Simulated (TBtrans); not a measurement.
# Alkanedithiol-5 between adatoms on two Al(111) faces, 3 x 3 cell: one junction, two ways to compute it

The conductance of alkanedithiol-5 between adatoms on two Al(111) faces, 3 x 3 cell, counted for one cell of the surface net, at zero bias, for electrons of each energy, on one geometry (PBE, SIESTA), by DZP basis; SZP basis. SZ, SZP and DZP are atomic-orbital bases of growing size. The atoms stand where they were built, without relaxation. Both spins are treated alike.

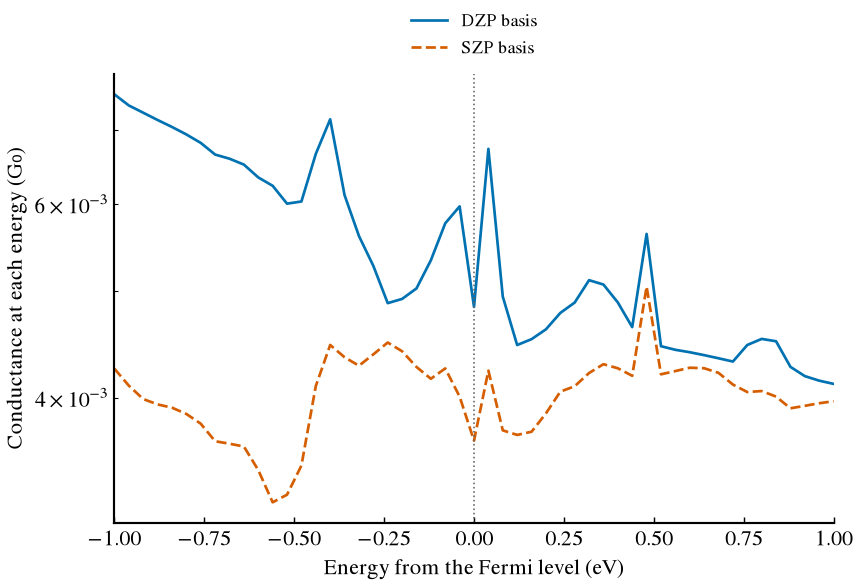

| run | conductance at the Fermi level (G₀ = 2e²/h) |
| --- | --- |
| DZP basis | 0.00484 |
| SZP basis | 0.00365 |

At the Fermi level the largest conductance, 0.00484 G₀ (DZP basis), is 1.3 times the smallest, 0.00365 G₀ (SZP basis). Elsewhere in the window they part by up to a factor of 1.9. Peaks and dips narrower than the step between energies can be missed or misdrawn.

Measured cost of this study's runs, whether or not they are used above (TBtrans, transmission, PBE, Al74H10C5S2, 91 atoms, k-mesh 4×4×2, transverse mesh 4×4), all on 4 MPI ranks of Arm Neoverse V1, shared host:

| basis | wall time |
| --- | --- |
| DZP | 12 min |
| SZP | 4 min |

Each time is that of one step. Some steps read the files of earlier runs, which need not all be listed here.
